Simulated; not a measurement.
## Molecular dynamics of C3H10ClNSi (part 1 of 3)

System: C3H10ClNSi.
Method: RKS PBE/STO-3G.

One setting was made poor on purpose. It belongs to a series of runs on one base structure; here: dynamics from the start. Figures and captions count atoms from 1; the log counts them from 0 in places.

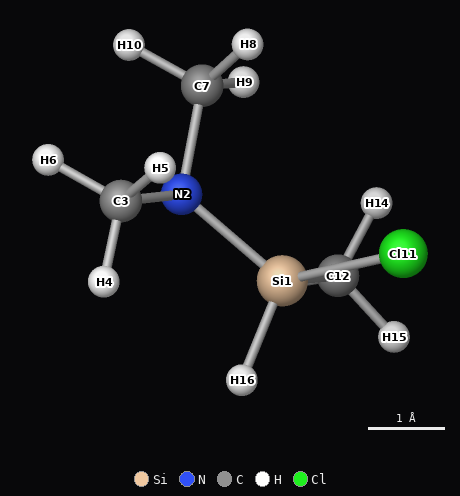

The input geometry (ball-and-stick view, seen at a tilt; atoms are numbered from 1 in the order of the input).

Summary

```csv
quantity,value
outcome,finished
mean temperature over the second half,31263 K
trajectory,"40 steps, 120 fs"
ensemble,nve
temperature in the input,100.0 K
time step,3.0 fs
potential energy (last step),−24843.9969 eV
mean-field energy (last step),−24843.9969 eV
largest force (length of the vector) (last step),2.409 eV/Å
hardware,"1 thread of AMD EPYC (Zen 5), 32 GiB of memory available, shared host"
wall time,2.1 min
peak memory,0.13 GiB
```

Remarks

A deliberately poor setting: time step. So short a trajectory is not equilibrated. The integration failed: the conserved energy drifts or the temperature runs away, so the later frames and the averages aren't results; the time step is too long for this system.

The input
```yaml
crystal:
  periodic: [false, false, false]
  atoms:
    - { symbol: Si, position_ang: [-0.363688, 0.025433, 0.087798] }
    - { symbol: "N", position_ang: [-0.546135, 0.229611, 1.825257] }
    - { symbol: C, position_ang: [-0.927244, -1.001884, 2.597165] }
    - { symbol: H, position_ang: [-1.746012, -1.530244, 2.066868] }
    - { symbol: H, position_ang: [-0.08194, -1.71835, 2.740795] }
    - { symbol: H, position_ang: [-1.293892, -0.704427, 3.6035] }
    - { symbol: C, position_ang: [0.521435, 0.998662, 2.549429] }
    - { symbol: H, position_ang: [1.470772, 0.424737, 2.683607] }
    - { symbol: H, position_ang: [0.751497, 1.929138, 1.991862] }
    - { symbol: H, position_ang: [0.149677, 1.27853, 3.55875] }
    - { symbol: Cl, position_ang: [1.313549, -1.197911, -0.454561] }
    - { symbol: C, position_ang: [-0.139326, 1.687853, -0.754768] }
    - { symbol: H, position_ang: [-0.953662, 2.376181, -0.470991] }
    - { symbol: H, position_ang: [0.821131, 2.157249, -0.486661] }
    - { symbol: H, position_ang: [-0.159847, 1.564618, -1.850299] }
    - { symbol: H, position_ang: [-1.542414, -0.699296, -0.372852] }
basis:
  gaussian: { orbitals: STO-3G }
hamiltonian:
  xc: pbe
md:
  timestep: 3.0
  n_steps: 40
  ensemble: nve
  temperature: 100.0
  initial_velocities: maxwell_boltzmann
  seed: 914200
```

Launched with:
```bash
dft run input.yaml --threads 1 --pin off --max-ram 2048MiB --backend cpu --events-out ev --progress --plain --runs-dir out
```

The program's output
```
Engine: dft, x86_64-unknown-linux-gnu
Functional definition: PBE
  parameter kappa = 0.804
  parameter beta = 0.06672455060314922
  exchange = pbe_x(kappa = kappa, mu = beta*pi^2/3)
  correlation = pbe_c(beta = beta)
680 factors; integrals over basis functions are off by at most 1.4e-5 eV
mean field evaluation 1: about -24862.1874 eV, gradient 2.7e1 eV
mean field evaluation 2: about -24860.3547 eV, gradient 3.7e1 eV
mean field evaluation 4: about -24864.8621 eV, gradient 1.5e0 eV
mean field evaluation 8: about -24864.7187 eV, gradient 2.8e-2 eV
mean field -24864.71869474 eV, -913.7615581199 hartree, gradient 2.2e-5 eV, S^2 0.000000; 0 other end points of the search recorded, 0 dependent functions left out
the calculation of the forces begins
reference -24864.71872335 eV, -913.7615591714 hartree; 33, 33 occupied and 15, 15 virtual orbitals, 680 factors
md step     0: t =     0.00 fs  T =   100.0 K  F+E_penalty+E_count = -24864.71869474 eV  E_kin = 0.180964 eV  conserved = -24864.53773074 eV  (22 SCF iters)
these checks for a lower state are left out or cut short: starts, cluster_reference, orbital_swaps, neighbouring_geometries, increment
680 factors; integrals over basis functions are off by at most 1.6e-5 eV
mean field evaluation 16: about -24864.7436 eV, gradient 1.8e-2 eV
mean field -24864.58629570 eV, -913.7566925450 hartree, gradient 2.3e-5 eV, S^2 0.000000; 0 other end points of the search recorded, 0 dependent functions left out
[... from here on the field's lines of each further geometry are left out, up to the last ...]
md step     1: t =     3.00 fs  T =    68.5 K  F+E_penalty+E_count = -24864.58629570 eV  E_kin = 0.124038 eV  conserved = -24864.46225760 eV  (24 SCF iters)
md step     2: t =     6.00 fs  T =    42.0 K  F+E_penalty+E_count = -24864.48459125 eV  E_kin = 0.076050 eV  conserved = -24864.40854172 eV  (24 SCF iters)
md step     3: t =     9.00 fs  T =    54.0 K  F+E_penalty+E_count = -24864.51385527 eV  E_kin = 0.097782 eV  conserved = -24864.41607338 eV  (24 SCF iters)
md step     4: t =    12.00 fs  T =    71.0 K  F+E_penalty+E_count = -24864.60727934 eV  E_kin = 0.128550 eV  conserved = -24864.47872970 eV  (25 SCF iters)
md step     5: t =    15.00 fs  T =    65.5 K  F+E_penalty+E_count = -24864.59782248 eV  E_kin = 0.118505 eV  conserved = -24864.47931775 eV  (25 SCF iters)
md step     6: t =    18.00 fs  T =    53.8 K  F+E_penalty+E_count = -24864.49127695 eV  E_kin = 0.097417 eV  conserved = -24864.39386022 eV  (25 SCF iters)
md step     7: t =    21.00 fs  T =    46.6 K  F+E_penalty+E_count = -24864.45167707 eV  E_kin = 0.084258 eV  conserved = -24864.36741925 eV  (24 SCF iters)
md step     8: t =    24.00 fs  T =    44.9 K  F+E_penalty+E_count = -24864.53928596 eV  E_kin = 0.081253 eV  conserved = -24864.45803281 eV  (25 SCF iters)
md step     9: t =    27.00 fs  T =    48.3 K  F+E_penalty+E_count = -24864.57035831 eV  E_kin = 0.087452 eV  conserved = -24864.48290662 eV  (25 SCF iters)
md step    10: t =    30.00 fs  T =    60.3 K  F+E_penalty+E_count = -24864.58205285 eV  E_kin = 0.109206 eV  conserved = -24864.47284733 eV  (24 SCF iters)
md step    11: t =    33.00 fs  T =    47.4 K  F+E_penalty+E_count = -24864.50520993 eV  E_kin = 0.085850 eV  conserved = -24864.41936009 eV  (25 SCF iters)
md step    12: t =    36.00 fs  T =    28.6 K  F+E_penalty+E_count = -24864.40279140 eV  E_kin = 0.051795 eV  conserved = -24864.35099616 eV  (25 SCF iters)
md step    13: t =    39.00 fs  T =    56.3 K  F+E_penalty+E_count = -24864.58878909 eV  E_kin = 0.101887 eV  conserved = -24864.48690188 eV  (24 SCF iters)
md step    14: t =    42.00 fs  T =    70.6 K  F+E_penalty+E_count = -24864.53621046 eV  E_kin = 0.127711 eV  conserved = -24864.40849971 eV  (24 SCF iters)
md step    15: t =    45.00 fs  T =    47.3 K  F+E_penalty+E_count = -24864.25991449 eV  E_kin = 0.085544 eV  conserved = -24864.17437027 eV  (24 SCF iters)
md step    16: t =    48.00 fs  T =    87.0 K  F+E_penalty+E_count = -24864.54130270 eV  E_kin = 0.157376 eV  conserved = -24864.38392718 eV  (24 SCF iters)
md step    17: t =    51.00 fs  T =   119.7 K  F+E_penalty+E_count = -24864.35007349 eV  E_kin = 0.216528 eV  conserved = -24864.13354526 eV  (25 SCF iters)
md step    18: t =    54.00 fs  T =   105.2 K  F+E_penalty+E_count = -24863.56103717 eV  E_kin = 0.190358 eV  conserved = -24863.37067880 eV  (41 SCF iters)
md step    19: t =    57.00 fs  T =   345.2 K  F+E_penalty+E_count = -24864.09847984 eV  E_kin = 0.624625 eV  conserved = -24863.47385501 eV  (26 SCF iters)
md step    20: t =    60.00 fs  T =  4208.1 K  F+E_penalty+E_count = -24860.13909621 eV  E_kin = 7.615148 eV  conserved = -24852.52394853 eV  (26 SCF iters)
md step    21: t =    63.00 fs  T = 24290.8 K  F+E_penalty+E_count = -24856.54089722 eV  E_kin = 43.957520 eV  conserved = -24812.58337676 eV  (39 SCF iters)
md step    22: t =    66.00 fs  T = 23613.0 K  F+E_penalty+E_count = -24854.64199742 eV  E_kin = 42.731102 eV  conserved = -24811.91089548 eV  (34 SCF iters)
md step    23: t =    69.00 fs  T = 23825.3 K  F+E_penalty+E_count = -24855.32684116 eV  E_kin = 43.115260 eV  conserved = -24812.21158157 eV  (34 SCF iters)
md step    24: t =    72.00 fs  T = 25597.2 K  F+E_penalty+E_count = -24851.22742477 eV  E_kin = 46.321689 eV  conserved = -24804.90573625 eV  (36 SCF iters)
md step    25: t =    75.00 fs  T = 36539.6 K  F+E_penalty+E_count = -24846.27346014 eV  E_kin = 66.123481 eV  conserved = -24780.14997932 eV  (56 SCF iters)
md step    26: t =    78.00 fs  T = 34792.1 K  F+E_penalty+E_count = -24843.79345438 eV  E_kin = 62.961246 eV  conserved = -24780.83220795 eV  (50 SCF iters)
md step    27: t =    81.00 fs  T = 34526.7 K  F+E_penalty+E_count = -24843.40944423 eV  E_kin = 62.480951 eV  conserved = -24780.92849295 eV  (63 SCF iters)
md step    28: t =    84.00 fs  T = 34564.6 K  F+E_penalty+E_count = -24843.48271513 eV  E_kin = 62.549508 eV  conserved = -24780.93320754 eV  (59 SCF iters)
md step    29: t =    87.00 fs  T = 34597.5 K  F+E_penalty+E_count = -24843.55483823 eV  E_kin = 62.609003 eV  conserved = -24780.94583557 eV  (1183 SCF iters)
md step    30: t =    90.00 fs  T = 34574.5 K  F+E_penalty+E_count = -24843.53826076 eV  E_kin = 62.567437 eV  conserved = -24780.97082423 eV  (146 SCF iters)
md step    31: t =    93.00 fs  T = 34489.0 K  F+E_penalty+E_count = -24843.35534203 eV  E_kin = 62.412635 eV  conserved = -24780.94270743 eV  (133 SCF iters)
md step    32: t =    96.00 fs  T = 34419.0 K  F+E_penalty+E_count = -24843.17341111 eV  E_kin = 62.286013 eV  conserved = -24780.88739841 eV  (191 SCF iters)
md step    33: t =    99.00 fs  T = 34462.8 K  F+E_penalty+E_count = -24843.28003734 eV  E_kin = 62.365265 eV  conserved = -24780.91477201 eV  (102 SCF iters)
md step    34: t =   102.00 fs  T = 34517.4 K  F+E_penalty+E_count = -24843.40567874 eV  E_kin = 62.464156 eV  conserved = -24780.94152239 eV  (125 SCF iters)
md step    35: t =   105.00 fs  T = 34471.4 K  F+E_penalty+E_count = -24843.29548216 eV  E_kin = 62.380894 eV  conserved = -24780.91458839 eV  (61 SCF iters)
md step    36: t =   108.00 fs  T = 34407.7 K  F+E_penalty+E_count = -24843.20036783 eV  E_kin = 62.265513 eV  conserved = -24780.93485471 eV  (61 SCF iters)
md step    37: t =   111.00 fs  T = 34461.5 K  F+E_penalty+E_count = -24843.26841227 eV  E_kin = 62.362932 eV  conserved = -24780.90548028 eV  (96 SCF iters)
md step    38: t =   114.00 fs  T = 34603.7 K  F+E_penalty+E_count = -24843.48696856 eV  E_kin = 62.620177 eV  conserved = -24780.86679132 eV  (90 SCF iters)
md step    39: t =   117.00 fs  T = 34729.9 K  F+E_penalty+E_count = -24843.77392096 eV  E_kin = 62.848690 eV  conserved = -24780.92523106 eV  (86 SCF iters)
the calculation of the forces begins
reference -24843.99687215 eV, -913.0000451857 hartree; 33, 33 occupied and 15, 15 virtual orbitals, 660 factors
660 factors; integrals over basis functions are off by at most 3.3e-5 eV
mean field evaluation 736: about -24812.9313 eV, gradient 2.4e1 eV
mean field evaluation 768: about -24843.9502 eV, gradient 2.5e0 eV
mean field evaluation 800: about -24843.9968 eV, gradient 3.9e-3 eV
mean field -24843.99682368 eV, -913.0000434045 hartree, gradient 1.9e-6 eV, S^2 0.000000; 6 other end points of the search recorded, 0 dependent functions left out
the calculation of the forces begins
reference -24843.99687215 eV, -913.0000451857 hartree; 33, 33 occupied and 15, 15 virtual orbitals, 660 factors
md step    40: t =   120.00 fs  T = 34826.1 K  F+E_penalty+E_count = -24843.99682368 eV  E_kin = 63.022716 eV  conserved = -24780.97410796 eV  (340 SCF iters)
```

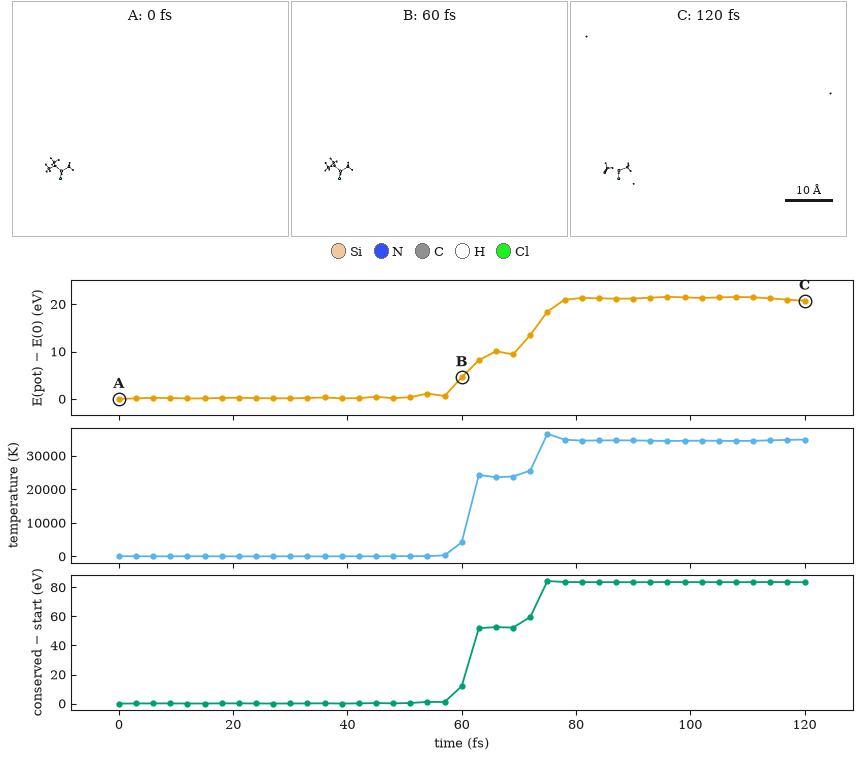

Frames of the molecular dynamics (ball-and-stick, seen at a tilt) above the curves, on which the letters mark them. The trajectory kept here has 41 frames over 120 fs. The temperature starts at 100 K, ranges from 29 to 36540 K and averages 31263 K over the second half. The potential energy ends 20.722 eV above its first value. The conserved quantity stays within 84 eV. After an unweighted best fit of the last frame on the first, the root-mean-square displacement is 14.33 Å, and H9 has moved furthest (47.79 Å).

```
Total energy: -24843.99687215 eV, -913.0000451857 hartree
Atom 0 at    -0.257056     0.068788     0.298367 Å, force     1.038599     0.192418    -0.710625 eV/Å
Atom 1 at    -0.643959    -1.596208     2.570857 Å, force    -2.311730     0.593776    -0.327538 eV/Å
Atom 2 at    -2.145550    -1.289054     2.420487 Å, force     1.789086    -0.885021    -0.089573 eV/Å
Atom 3 at    -2.266891    -0.669643     1.514194 Å, force    -0.215218    -0.280072    -0.173972 eV/Å
Atom 4 at    -2.673092    -2.270245     2.338771 Å, force    -0.102860     0.377253     0.133658 eV/Å
Atom 5 at    -2.452926    -0.673952     3.263623 Å, force    -0.403050     0.123455     1.036046 eV/Å
Atom 6 at     0.536881    -1.901839     2.665374 Å, force     0.684326    -0.218165     0.237814 eV/Å
Atom 7 at    11.592751     1.849332    -2.371359 Å, force     0.000071     0.000180    -0.000047 eV/Å
Atom 8 at    16.917715    43.105369   -25.066330 Å, force     0.000001    -0.000005     0.000003 eV/Å
Atom 9 at    -9.001318    18.620103    21.480680 Å, force     0.000002    -0.000040    -0.000040 eV/Å
Atom 10 at     1.359086    -1.127253    -0.454590 Å, force    -0.239879     0.294184     0.098945 eV/Å
Atom 11 at    -0.252971     1.654642    -0.759073 Å, force    -1.001027    -0.618918    -0.048951 eV/Å
Atom 12 at    -1.160727     2.257671    -0.572645 Å, force     0.128666    -0.003959     0.115137 eV/Å
Atom 13 at     0.620708     2.264792    -0.626441 Å, force     0.921304     0.706121     0.382085 eV/Å
Atom 14 at    -0.270685     1.362363    -1.817511 Å, force    -0.068185    -0.188255    -0.326781 eV/Å
Atom 15 at    -1.416284    -0.710302    -0.130046 Å, force    -0.220106    -0.092952    -0.326163 eV/Å
Dipole moment:    -1.525056    -1.343281     0.352376 e Å
```

Trajectory as extended XYZ (Å, eV, eV/Å), 29 of the 41 frames kept, from step=0 to step=40
```
16
Properties=species:S:1:pos:R:3:forces:R:3 step=0 time_fs=0.0 energy=-24864.71869 temperature=100.0
Si   -0.3637    0.0254    0.0878   -0.0123  -0.0025   0.0080
N    -0.5461    0.2296    1.8253   -0.0003   0.0025  -0.0179
C    -0.9272   -1.0019    2.5972   -0.0036  -0.0096   0.0075
H    -1.7460   -1.5302    2.0669   -0.0010  -0.0018  -0.0009
H    -0.0819   -1.7184    2.7408    0.0026   0.0010  -0.0019
H    -1.2939   -0.7044    3.6035   -0.0002   0.0012   0.0018
C     0.5214    0.9987    2.5494    0.0068   0.0034   0.0060
H     1.4708    0.4247    2.6836   -0.0005  -0.0020  -0.0012
H     0.7515    1.9291    1.9919    0.0010   0.0051  -0.0017
H     0.1497    1.2785    3.5588   -0.0018   0.0012   0.0027
Cl    1.3135   -1.1979   -0.4546    0.0038   0.0006  -0.0009
C    -0.1393    1.6879   -0.7548    0.0057  -0.0024  -0.0001
H    -0.9537    2.3762   -0.4710    0.0005  -0.0018   0.0014
H     0.8211    2.1572   -0.4867   -0.0010   0.0005   0.0001
H    -0.1598    1.5646   -1.8503   -0.0005   0.0005  -0.0019
H    -1.5424   -0.6993   -0.3729    0.0009   0.0042  -0.0010
16
Properties=species:S:1:pos:R:3:forces:R:3 step=1 time_fs=3.0 energy=-24864.58630 temperature=68.5
Si   -0.3634    0.0240    0.0845    0.3329   0.1870   0.2454
N    -0.5543    0.2277    1.8377    0.1474   0.0897  -0.8172
C    -0.9302   -0.9973    2.6066    0.3123  -0.8849   0.1486
H    -1.7712   -1.4966    2.0780    0.1665  -0.1191  -0.0279
H    -0.0925   -1.7655    2.7875   -0.7056   0.8258  -0.3516
H    -1.3146   -0.6989    3.5988    0.0176   0.1381   0.3038
C     0.5193    0.9959    2.5242    0.7575  -0.6059   2.6731
H     1.4899    0.4125    2.6860   -0.7661   0.2491  -0.2149
H     0.8069    1.9152    2.0121   -0.1914   0.6033  -0.6025
H     0.1664    1.2810    3.5895    0.3407  -0.2983  -1.4313
Cl    1.3192   -1.1993   -0.4557   -0.0690   0.0752   0.0488
C    -0.1466    1.6928   -0.7497    0.5758   0.2259  -0.4524
H    -0.9581    2.3792   -0.4650   -0.1050   0.0638   0.1020
H     0.8232    2.1689   -0.4719   -0.4312  -0.2013  -0.0968
H    -0.1610    1.6062   -1.8638    0.0041  -0.1126   0.5592
H    -1.5181   -0.6884   -0.3991   -0.3863  -0.2358  -0.0864
```
